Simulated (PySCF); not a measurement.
## Run report: Ge$_{2}$BNH$_{8}$, excited-state calculation

- system: Ge$_{2}$BNH$_{8}$
- method: TDDFT PBE0/def2-SVPD, vertical, gas phase, core orbitals frozen in the response (PySCF 2.14.0)

The geometry comes from this level: GFN2-xTB.

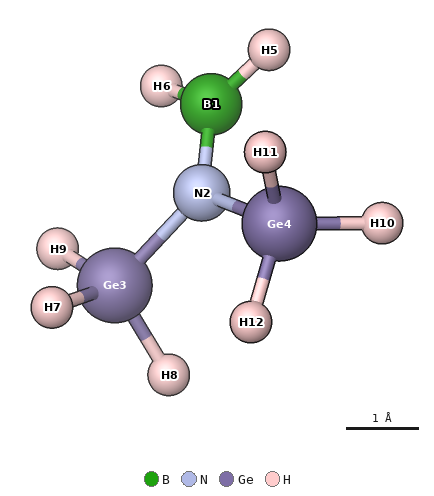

The input geometry (ball-and-stick view, seen at a tilt; atoms are numbered from 1 in the order of the input). Sticks mark near contacts.

**Input**
```
{"job": {"kind": "uv", "xc": "PBE0", "basis": "def2-SVPD", "nstates": 6, "ntriplets": 2}, "charge": 0, "multiplicity": 1}
B     -0.348169     1.637755    -0.488884
N     -0.092422     0.320004    -0.095044
Ge    -1.403742    -0.941520     0.197774
Ge     1.644860    -0.260298     0.156019
H      0.555698     2.371282    -0.656197
H     -1.458284     1.987572    -0.645931
H     -1.272905    -1.445364     1.609038
H     -1.172763    -2.097089    -0.737517
H     -2.736133    -0.308094    -0.034778
H      2.407627    -0.133806    -1.128591
H      2.303265     0.569236     1.217750
H      1.574164    -1.700364     0.580336
```

The first line tells a small driver script what to run in PySCF; the rest is the geometry in Å.

Hardware: 1 CPU thread, shared host.

Launched with:
```bash
OMP_NUM_THREADS=1 python <driver script> task.json out
```

**The program's output**
```
coarse grid: 44912 points
cycle   1  E = -4237.1695240347  dE = -1.057e+00  |g| = 6.242e-01  |ddm| = 4.460e+00
cycle   2  E = -4237.1124552439  dE =  5.707e-02  |g| = 8.269e-01  |ddm| = 1.591e+00
cycle   3  E = -4237.2212349895  dE = -1.088e-01  |g| = 1.464e-01  |ddm| = 1.016e+00
cycle   4  E = -4237.2259225217  dE = -4.688e-03  |g| = 1.940e-02  |ddm| = 1.736e-01
cycle   5  E = -4237.2259906116  dE = -6.809e-05  |g| = 1.848e-03  |ddm| = 3.311e-02
cycle   6  E = -4237.2259918881  dE = -1.276e-06  |g| = 5.013e-04  |ddm| = 6.400e-03
final grid: 91256 points
cycle   7  E = -4237.2259497865  dE = -1.017e-07  |g| = 4.440e-04  |ddm| = 7.066e-03
cycle   8  E = -4237.2259497871  dE = -5.730e-10  |g| = 4.679e-04  |ddm| = 1.486e-03
cycle   9  E = -4237.2259498474  dE = -6.030e-08  |g| = 1.118e-04  |ddm| = 7.287e-04
cycle  10  E = -4237.2259498502  dE = -2.805e-09  |g| = 1.286e-05  |ddm| = 1.322e-04
cycle  11  E = -4237.2259498502  dE = -4.547e-11  |g| = 3.102e-06  |ddm| = 2.912e-05
```

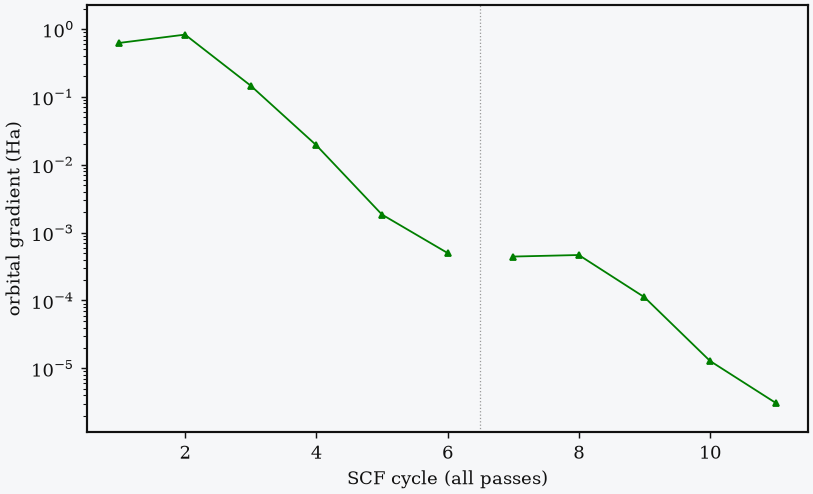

Convergence of the self-consistent field: orbital gradient against the SCF cycle. The dotted line marks the change from a coarse to the final integration grid. The first 6 cycles use a coarse grid, the final grid takes over at cycle 7, and the field converges after 11 cycles in all.

```
converged SCF energy = -4237.2259498502

Static polarisability (au): isotropic 80.974, principal 67.394 86.213 89.313

Singlet excitations
state   eV       nm        f      main configurations
  1   6.4331    192.7   0.00000   H-1->L 0.98
  2   6.7164    184.6   0.00156   H->L+1 0.98
  3   6.8667    180.6   0.12050   H->L 0.97
  4   7.2999    169.8   0.04230   H-1->L+1 0.98
  5   7.3056    169.7   0.04579   H->L+2 0.99
  6   7.7150    160.7   0.00034   H->L+3 0.92

Triplet excitations (Tamm-Dancoff, eV): 5.5221 5.8395
```

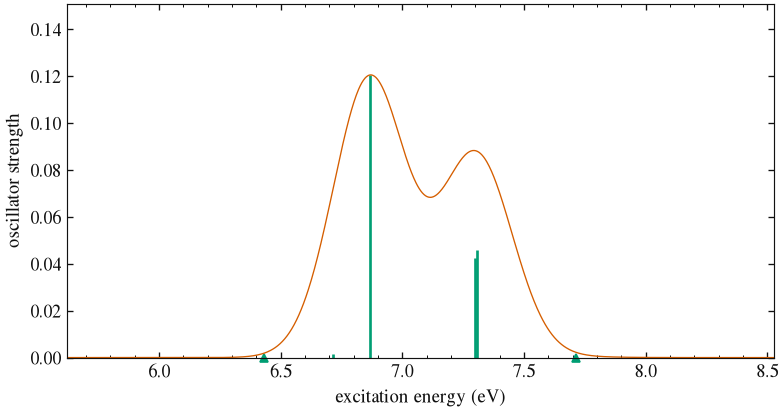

Computed excitations as sticks (degenerate states added up, dark ones marked on the axis), with a Gaussian envelope of 0.35 eV full width at half maximum, scaled to the tallest. Of the 6 states the lowest lies at 6.43 eV (f = 0.000); the strongest line is at 6.87 eV, or 181 nm (f = 0.120).

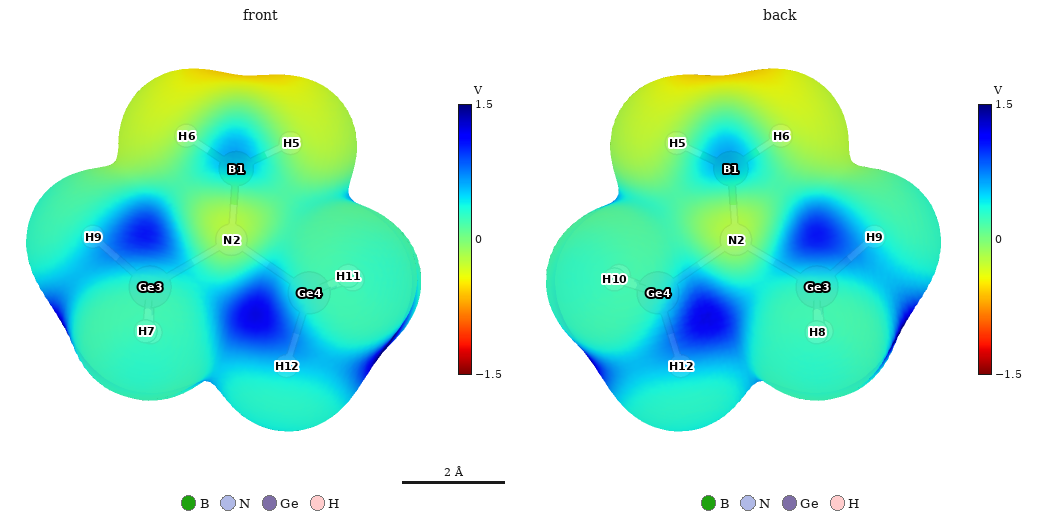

The electrostatic potential painted on the density surface at 0.002 e/bohr³, seen at a tilt and from behind; the colour scale runs from red (negative) to blue (positive). A positive charge is drawn to the negative regions and a negative charge to the positive ones. Its dipole moment is 1.43 D.

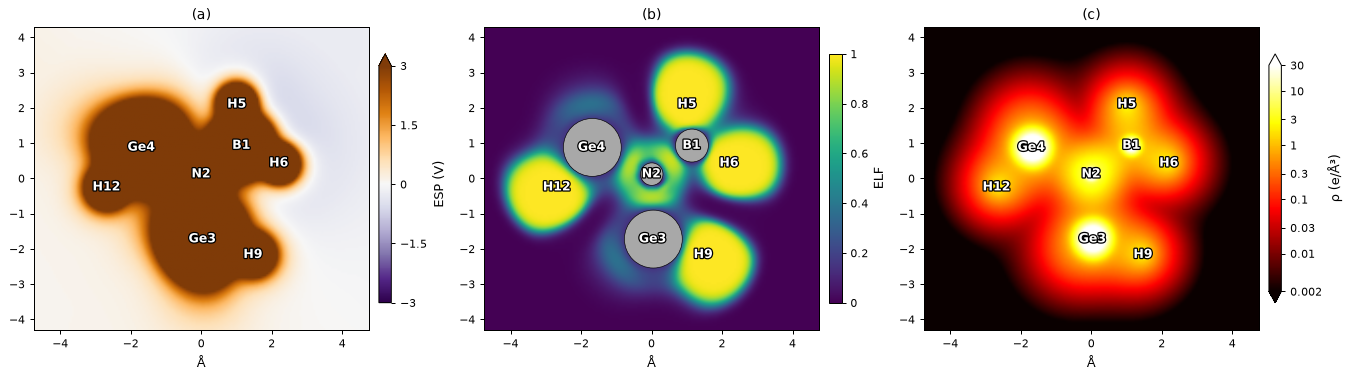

(a) electrostatic potential; (b) ELF; (c) total electron density on the plane of atoms B1, N2 and Ge4. Grey discs, where drawn, cover atomic cores. The section cuts through B, N, Ge and H sites. B–N (1.40 Å): ρ at the midpoint is about 1.9 e/Å³; the ELF peaks at about 0.90 between the atoms (a shared but strongly polarised pair). Ge–H (1.49 Å): ρ at the midpoint is about 1.2 e/Å³, with its minimum of 0.97 e/Å³ about 0.9 Å from Ge; the ELF climbs to about 1 towards the hydrogen.

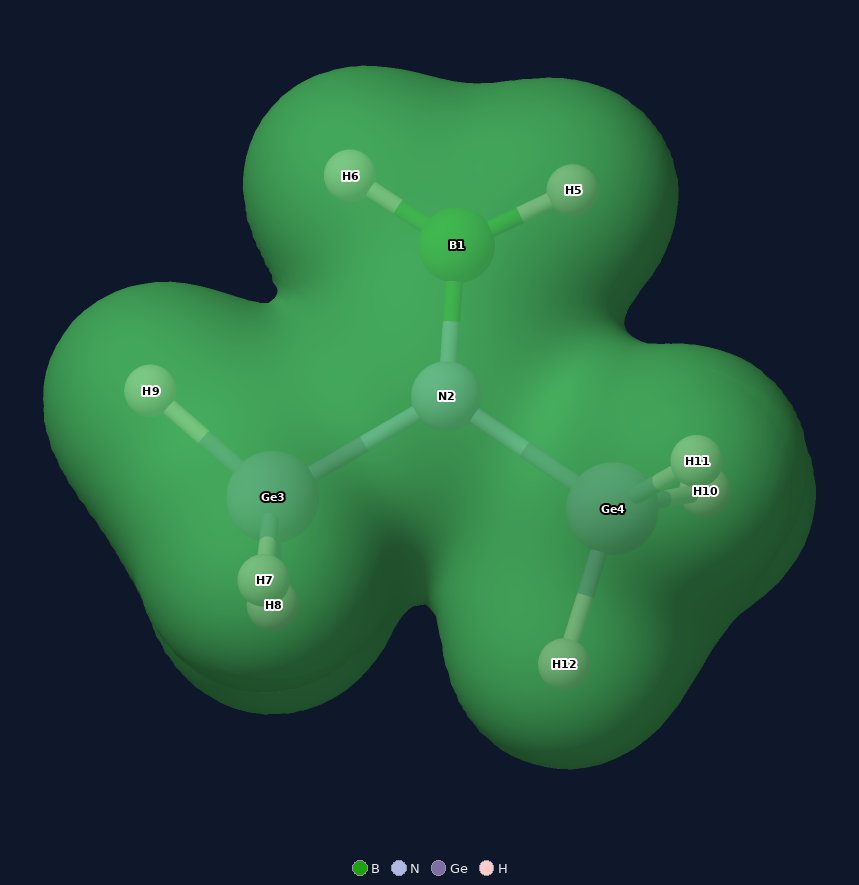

Isosurface of the electron density at 0.05 e/Å³ (green), seen face on. At this value the surface is in one piece. On the grid the lowest density along these lines, outside the cores, is 1.5 e/Å³ (B–N, 1.40 Å), 0.92 e/Å³ (Ge–N, 1.84 Å), 1.2 e/Å³ (B–H, 1.17 Å) and 0.97 e/Å³ (Ge–H, 1.49 Å).

**Key numbers**

```tsv
quantity	value
outcome	converged
total energy	−4237.225950 hartree
HOMO	−8.11 eV
LUMO	−0.26 eV
dipole moment	1.43 D
mean polarisability	80.97 a.u.
lowest singlet excitation	6.43 eV
wall time	31 s
peak memory	0.72 GiB
```

Spin–orbit coupling is left out, which matters for the heavy atoms.

Hardware: one thread of Arm Neoverse V2. The machine was shared with other jobs.
